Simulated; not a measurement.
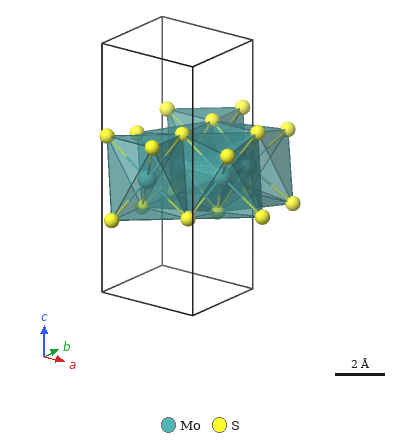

Figure 1. The structure (polyhedral view of the cell of the calculation, with the vacuum cut short, seen slightly off an axis; polyhedra are completed across the faces of the cell). An atom can appear more than once, as a periodic image.

Run report: MoS₂, single-point calculation

- system: MoS₂ (slab, 12 atoms in the cell)
- method: DFT PBE+D3(BJ), scalar-relativistic, plane waves, PAW, no spin polarisation

It belongs to a series of runs on one base structure; here: the slab alone at its places under the adsorbate. Figures and captions count atoms from 1; the log counts them from 0 in places.

**Input**
```yaml
crystal:
  lattice:
    - [6.2726837298, 0.0, 0.0]
    - [-3.1363418649, 5.4323034599, 0.0]
    - [0.0, 0.0, 22.875221793]
  atoms:
    - { symbol: Mo, position: [-0.0237991483, -0.0475982965, 0.4440372613] }
    - { symbol: Mo, position: [-0.0237991483, 0.5237991483, 0.4440372613] }
    - { symbol: Mo, position: [0.5, 0.0, 0.4447739685] }
    - { symbol: Mo, position: [0.5475982965, 0.5237991483, 0.4440372613] }
    - { symbol: S, position: [0.1666666667, 0.3333333333, 0.4991837812] }
    - { symbol: S, position: [0.166813738, 0.833406869, 0.5182061612] }
    - { symbol: S, position: [0.666593131, 0.333186262, 0.5182061612] }
    - { symbol: S, position: [0.666593131, 0.833406869, 0.5182061612] }
    - { symbol: S, position: [0.331173151, 0.168826849, 0.3782030228] }
    - { symbol: S, position: [0.331173151, 0.662346302, 0.3782030228] }
    - { symbol: S, position: [0.837653698, 0.168826849, 0.3782030228] }
    - { symbol: S, position: [0.8333333333, 0.6666666667, 0.3659687049] }
basis:
  ecutwfc: 420.0
  fft_grid_basis: typed
kpoints:
  mp_grid: { grid: [6, 6, 1] }
hamiltonian:
  xc: pbe
  dispersion: d3bj
  pseudopotentials: { kind: paw }
scf:
  occupations: { method: gaussian, width: 0.05 }
output:
  forces: true
  eigenvalues: true
  write_density: true
  volumetric_format: npy
efield:
  axis: 3
  dipole_correction: true
  ramp_width: 0.04
```

Command:
```bash
dft run input.yaml --threads 4 --pin off --max-ram 8847MiB --backend cpu --events-out ev --progress --plain --runs-dir out
```

**What the program printed**
```
Engine: dft, aarch64-unknown-linux-gnu
Pseudopotentials: kind: paw
Pseudopotential: Mo, paw, valence charge 14, recommended cutoff 420 eV (normal), Mo.paw
Pseudopotential: S, paw, valence charge 6, recommended cutoff 420 eV (normal), S.paw
Functional definition: PBE
  parameter kappa = 0.804
  parameter beta = 0.06672455060314922
  exchange = pbe_x(kappa = kappa, mu = beta*pi^2/3)
  correlation = pbe_c(beta = beta)
Crystal: 12 atoms, lattice volume = 779.476 Å³
Basis set: ecut = 420 eV, 15293 PW (Γ), exchange–correlation on 90×90×320 points (8 copies of the dense FFT grid, shifted against one another)
Bands: 64, of which v1, the nominal top of the filled ones, is band 52 counted from 1 (51 counted from 0)
Symmetry: 6 space group operations
Space group: P3m1 (ITA 156), of the structure as read, at distance tolerance 9.2e-5 Å
k-points: 7 of 36 (time reversal used)
Non-local potential: Mo, projectors of the file, l = 0: 3, l = 1: 2, l = 2: 2, l = 3: 1
Non-local potential: S, projectors of the file, l = 0: 2, l = 1: 2, l = 2: 2
PAW form: soft (Blöchl's): semilocal exchange-correlation on the pseudo side does not see the compensation charge
PAW one-centre angular grid: Mo, 590 points (default); XC on 64 Gauss nodes
PAW one-centre angular grid: S, 110 points (default); XC on 64 Gauss nodes
Initial density: superposition of atomic densities (neutral atoms: chi_scale 0, normalization atom), corrected by the library's trained network
Initial wavefunctions: pseudopotential atomic-orbital guess
Functional: x = pbe(κ = 0.804, μ = 0.2195149727645171), c = pbe(β = 0.06672455060314922)
SCF iter   1: F=—  HF=-27052.320119 eV  |F-HF|=—  |Δ(HF+E_count)|=         —  Δρ=5.05e-3  dr2=4.52e-1  ethr=1.77e-3  p=-0.009 e·Å  D=-1.99e-3 V/Å  ΔV_dip=0.05 eV  dr2_dipole=5.54e-5  V_vac-E_F(+/−)=5.58/5.54 eV  ⟨swp⟩=8.3  Hψ=2184  notcnv=0  defer=3
efield: sawtooth ramp at fractional position 0.9221 (placed from the atoms, in the widest stretch of the axis that holds none; the zero of the levels goes with the place), width 0.0400; the density the first Hamiltonian is built on has a dipole p = -0.009 e·Å; the dipole correction subtracts the counter field D = -1.99e-3 V/Å, which shifts the + side's vacuum level by +0.05 eV against the − side's; the planar-averaged density in the ramp window peaks in size at 5.2e-6 e/Å³
preconditioner: auto → LDOS  [insulator: Δε(μ)=0.121 eV  Ē_g=7.541 eV  σ=0.050 eV  W_gap=0.91  n_scr=80 (ndim 8)  ℏωp=11.3 eV  f_vac=0.698  D(μ)=0.75/eV (n_scr^D=2)  ε∞_Penn≈3.2  β→1.0]
SCF iter   2: F=—  HF=-27052.417502 eV  |F-HF|=—  |Δ(HF+E_count)|=   9.74e-2  Δρ=7.28e-3  dr2=1.33e0  ethr=4.35e-4  p=0.011 e·Å  D=2.60e-3 V/Å  ΔV_dip=-0.06 eV  dr2_dipole=8.38e-4  V_vac-E_F(+/−)=5.76/5.82 eV  ⟨swp⟩=3.0  Hψ=803  notcnv=0  defer=47  recentre
SCF iter   3: F=—  HF=-27052.279758 eV  |F-HF|=—  |Δ(HF+E_count)|=   1.38e-1  Δρ=1.86e-3  dr2=6.06e-2  ethr=4.35e-4  p=-0.003 e·Å  D=-7.95e-4 V/Å  ΔV_dip=0.02 eV  dr2_dipole=2.59e-5  V_vac-E_F(+/−)=5.61/5.59 eV  ⟨swp⟩=3.0  Hψ=676  notcnv=0  defer=47
SCF iter   4: F=—  HF=-27052.276336 eV  |F-HF|=—  |Δ(HF+E_count)|=   3.42e-3  Δρ=2.49e-4  dr2=9.73e-4  ethr=5.83e-5  p=0.001 e·Å  D=1.84e-4 V/Å  ΔV_dip=-0.00 eV  dr2_dipole=1.20e-5  V_vac-E_F(+/−)=5.63/5.64 eV  ⟨swp⟩=2.1  Hψ=669  notcnv=0  defer=44
SCF iter   5: F=—  HF=-27052.276225 eV  |F-HF|=—  |Δ(HF+E_count)|=   1.12e-4  Δρ=7.85e-5  dr2=1.45e-4  ethr=9.35e-7  p=-0.000 e·Å  D=-7.07e-5 V/Å  ΔV_dip=0.00 eV  dr2_dipole=4.21e-6  V_vac-E_F(+/−)=5.63/5.63 eV  ⟨swp⟩=2.7  Hψ=735  notcnv=0  defer=44
SCF iter   6: F=—  HF=-27052.276212 eV  |F-HF|=—  |Δ(HF+E_count)|=   1.21e-5  Δρ=2.14e-5  dr2=2.37e-6  ethr=1.40e-7  p=0.000 e·Å  D=7.25e-5 V/Å  ΔV_dip=-0.00 eV  dr2_dipole=3.26e-11  V_vac-E_F(+/−)=5.63/5.63 eV  ⟨swp⟩=2.0  Hψ=595  notcnv=0  defer=44
SCF iter   7: F=—  HF=-27052.276007 eV  |F-HF|=—  |Δ(HF+E_count)|=   2.05e-4  Δρ=7.35e-6  dr2=3.45e-7  ethr=2.28e-9  p=0.000 e·Å  D=7.33e-5 V/Å  ΔV_dip=-0.00 eV  dr2_dipole=1.37e-8  V_vac-E_F(+/−)=5.63/5.63 eV  ⟨swp⟩=3.0  Hψ=965  notcnv=0  defer=44
SCF iter   8: F=-27052.276008 eV  HF=-27052.276007 eV  |F-HF|=3.99e-8  |Δ(HF+E_count)|=   3.69e-7  Δρ=2.12e-6  dr2=3.87e-8  ethr=9.62e-11  p=0.000 e·Å  D=8.21e-5 V/Å  ΔV_dip=-0.00 eV  dr2_dipole=7.81e-10  V_vac-E_F(+/−)=5.63/5.63 eV  ⟨swp⟩=14.0  Hψ=2410  notcnv=0
SCF 1 converged in 8 iterations: F = -27052.276008 eV  dr2 = 3.87e-8
  greatest PAW one-centre occupation: 0.998 electrons in one spin orbital (limit 2), on the Mo atom at site 1 (counted from 0), in its partial waves of l = 0
```

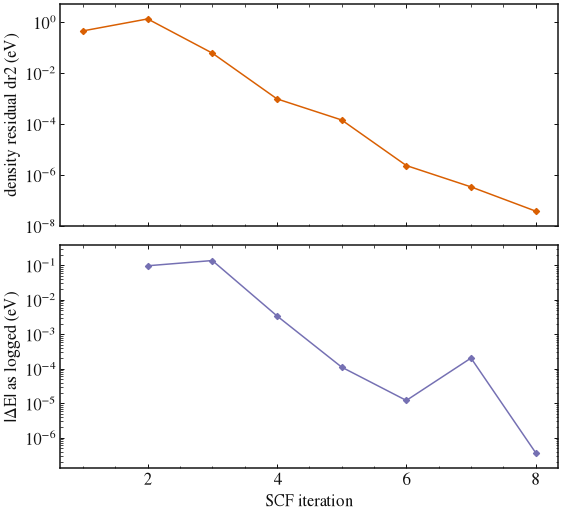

Figure 2. Convergence of the self-consistent field: density residual dr2 and size of the energy change against the SCF iteration. The residual comes down, with one marked jump up, by a factor of about 3, at step 2.

```
SCF converged after 8 iterations
Free energy (F): -27052.276008 eV
Harris-Foulkes:  -27052.276007 eV  (|F-HF|=3.99e-8)
Internal energy: -27052.274545 eV  (E = F + TS)
E sigma→0 (E₀):  -27052.275276 eV
Entropy (-TS):   -0.001462 eV (-0.122 meV/atom)
Fermi energy:    -1.191583 eV
Dipole field:    D = 0.000063 V/Å  (p = 0.000272 e·Å, saw-weighted, corrected)
Work function:   Φ+ = 5.6293 eV   Φ− = 5.6308 eV
Levels:          The Fermi level and band energies are counted from a zero that moves with the ramp; work functions are not
--- Per-component energies (eV) ---
  E_band       = -1841.144758
  E_kinetic    = 2628.246587
  E_local      = -78684.248787  (includes V_loc(G=0)·N_el)
  E_nonlocal   = 798.186936
  E_hartree    = 37825.673450
  E_xc         = -1514.318412
  E_vxc        = -1620.320621  (∫ρ·V_xc dr)
  E_paw        = -17606.812890  (= ΣΔE_a)
  E_vpaw       = -614.344149  (= ΣTr[D̂ρ^β])
  E_aug_tail   = 0.000175  (compensation charges beyond the density's cutoff)
  E_efield     = 0.000000  (sawtooth field / dipole correction)
  E_vefield    = -0.000325  (∫n·V_field dr)
  E_ewald      = 29504.867040
  E_disp       = -3.868644  (pairwise vdW)
  E_smearing   = -0.001462  (= −TS)
  E_closure    = -0.000000  (closes the sum)
  Σ components = -27052.276008   (vs F -27052.276008, Δ=0.00e0)
--- Forces (eV/Å), atoms counted from 1 ---
  atom   1  Mo     0.00000000     0.58250875     0.15244412
  atom   2  Mo     0.50446738    -0.29125437     0.15244412
  atom   3  Mo     0.00000000    -0.00000000     0.01609918
  atom   4  Mo    -0.50446738    -0.29125437     0.15244412
  atom   5  S      0.00000000    -0.00000000     1.02749223
  atom   6  S     -0.01195616    -0.00690289    -0.35840878
  atom   7  S      0.00000000     0.01380579    -0.35840878
  atom   8  S      0.01195616    -0.00690289    -0.35840878
  atom   9  S      0.00781228    -0.00451042    -0.05876211
  atom  10  S      0.00000000     0.00902084    -0.05876211
  atom  11  S     -0.00781228    -0.00451042    -0.05876211
  atom  12  S      0.00000000     0.00000000    -0.24937624
  max |Σ_I F_I| component: 3.49e-5 eV/Å
--- Band table (eV; the first three rows and the last of 7) ---
  k-point 0: bands = ["-62.7950", "-62.2185", "-62.1120", "-62.1120", "-37.0124", "-37.0124", "-36.8080", "-36.7490", "-36.4992", "-36.4992", "-36.3454", "-36.2330", "-36.2330", "-36.1708", "-35.9381", "-35.9381", "-15.6075", "-14.4587", "-13.9897", "-13.9897", "-13.7357", "-13.2614", "-13.2614", "-13.0664", "-7.7851", "-7.5983", "-7.5983", "-6.9444", "-6.2053", "-6.0538", "-6.0538", "-5.5444", "-5.5444", "-5.4543", "-4.6217", "-4.6217", "-4.3757", "-4.1750", "-4.1750", "-3.8727", "-3.6702", "-3.6702", "-3.6680", "-2.9363", "-2.9363", "-2.3830", "-2.3240", "-2.2257", "-2.2257", "-1.6221", "-1.2400", "-1.2400", "-0.8717", "-0.8717", "0.7574", "0.7746", "0.7746", "1.4990", "1.5503", "1.5503", "2.3253", "2.3253", "2.3450", "2.7681"]
  k-point 1: bands = ["-62.7949", "-62.2180", "-62.1127", "-62.1120", "-37.0064", "-36.9990", "-36.8068", "-36.7399", "-36.5115", "-36.5005", "-36.3438", "-36.2356", "-36.2333", "-36.1740", "-35.9512", "-35.9403", "-15.4949", "-14.4222", "-14.0261", "-13.9491", "-13.7312", "-13.4419", "-13.3169", "-13.1225", "-7.5797", "-7.4079", "-7.3336", "-6.7509", "-6.4320", "-6.1169", "-6.0542", "-5.4964", "-5.3729", "-5.1172", "-4.8216", "-4.7776", "-4.5540", "-4.3348", "-4.0674", "-3.9585", "-3.7473", "-3.6128", "-3.4214", "-3.2558", "-3.0994", "-2.4313", "-2.4018", "-2.2030", "-2.1226", "-1.8408", "-1.6477", "-1.6168", "-0.7260", "-0.5766", "0.5356", "0.6173", "0.8708", "1.3226", "1.4350", "1.6464", "1.9844", "2.1970", "2.2304", "2.5943"]
  k-point 2: bands = ["-62.7947", "-62.2169", "-62.1139", "-62.1120", "-36.9938", "-36.9697", "-36.8049", "-36.7209", "-36.5377", "-36.5036", "-36.3404", "-36.2412", "-36.2341", "-36.1802", "-35.9784", "-35.9446", "-15.1751", "-14.3479", "-14.1917", "-13.8685", "-13.8387", "-13.6421", "-13.4556", "-13.2284", "-7.1363", "-6.9161", "-6.7207", "-6.6096", "-6.2232", "-6.1785", "-6.0209", "-5.4590", "-5.2712", "-5.1784", "-5.0106", "-4.9097", "-4.7258", "-4.4278", "-4.1386", "-4.1187", "-3.8369", "-3.7929", "-3.5595", "-3.4697", "-3.2681", "-2.7322", "-2.5913", "-2.3520", "-2.0981", "-2.0971", "-1.8608", "-1.6231", "-0.6921", "-0.4264", "0.0736", "0.2878", "0.9931", "1.2199", "1.2930", "1.4832", "1.6877", "1.9119", "1.9253", "2.4524"]
  k-point 6: bands = ["-62.7946", "-62.2161", "-62.1151", "-62.1119", "-36.9712", "-36.9597", "-36.8036", "-36.7045", "-36.5420", "-36.5254", "-36.3376", "-36.2438", "-36.2361", "-36.1845", "-35.9890", "-35.9576", "-14.4660", "-14.4655", "-14.4218", "-14.0716", "-14.0656", "-13.8442", "-13.3787", "-13.1922", "-6.7050", "-6.5530", "-6.3597", "-6.3306", "-5.9161", "-5.8662", "-5.8127", "-5.6041", "-5.4594", "-5.2548", "-5.2046", "-4.9969", "-4.7480", "-4.6649", "-4.5292", "-4.5085", "-4.0830", "-4.0698", "-3.5699", "-3.5500", "-3.2638", "-2.9611", "-2.7693", "-2.3427", "-2.1393", "-1.8784", "-1.6764", "-1.2678", "-1.1465", "-0.7392", "0.0238", "0.2348", "0.5622", "0.9627", "1.2974", "1.3765", "1.6003", "1.6372", "2.0932", "2.4028"]
```

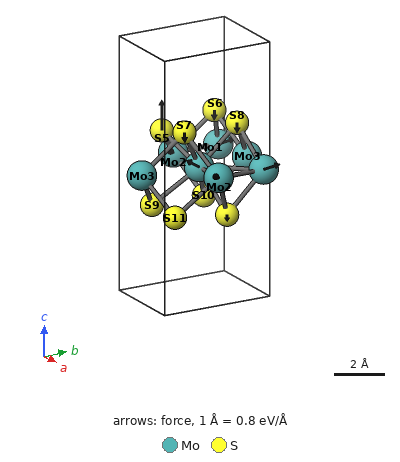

Figure 3. Forces on the atoms as black arrows (ball-and-stick view of the cell of the calculation, with the vacuum cut short, seen slightly off an axis; atoms are numbered from 1 in the order of the input); the smallest are left out. The largest act on S5 (1.03 eV/Å); Mo1, Mo2, Mo4 (0.60 eV/Å); S6, S7, S8 (0.36 eV/Å). The geometry is not a stationary point of this energy.

**Summary**

```tsv
quantity	value
outcome	converged
electrons treated	104
free energy	−27052.2760 eV
work function, top face	5.63 eV
work function, bottom face	5.63 eV
Fermi energy	−1.192 eV
gap on the k-point mesh	0.09 eV by band count, under the smearing
work function (upper face)	5.63 eV
largest force (length of the vector)	1.027 eV/Å
hardware	4 threads of Arm Neoverse V2, 24 GiB of memory available, shared host
wall time	6.9 s (CPU time 26 s)
peak memory	1.3 GiB
```
